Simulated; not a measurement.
# 48SiO₂–28Al₂O₃–12SrO–12ZnO (mol %) glass before and after relaxation

A 48SiO₂–28Al₂O₃–12SrO–12ZnO (mol %) glass at 3.18 g/cm³. The cell comes from a melt at 4000 K, run with the pair potential of Pedone and co-workers (2006) and cooled to 300 K at 10 K/ps. After that the atoms were relaxed with PBE in the fixed cell. At this density PBE finds a pressure of 2.8 GPa: the cell would rather grow. The plots compare the cell that the potential left with the relaxed one, as smoothed shares.

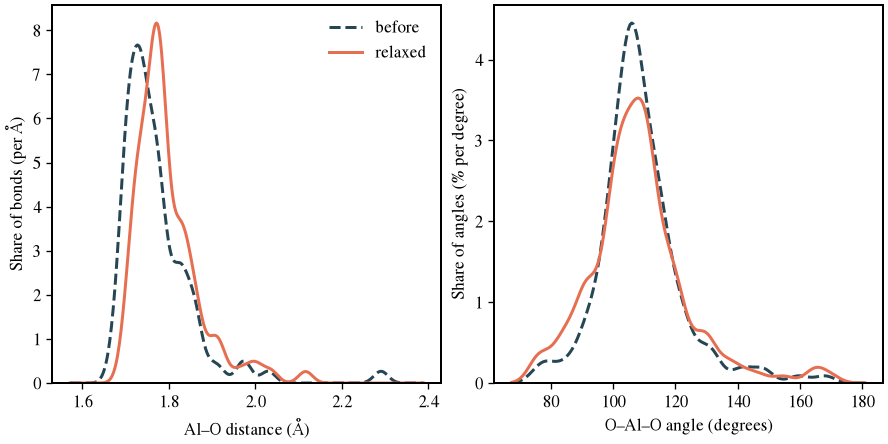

The mean Al–O bond goes from 1.772 to 1.797 Å. The O–Al–O angles average 108.8° before and 108.3° after, with standard deviations of 13.5° and 16.0°. The relaxation frees 45 meV per atom. Two of the 22 Al atoms end with another number of O neighbours.

Values given without a source come from calculations.

Measured cost of the runs behind these results (PBE, Sr5Al22Zn5Si19O81, 132 atoms, k-mesh 1×1×1, cutoff 420 eV), all on 4 threads of Arm Neoverse V2, shared host:

| run | wall time |
| --- | --- |
| SCF and DOS | 38 s |
| relaxation of atoms | 7.7 min |
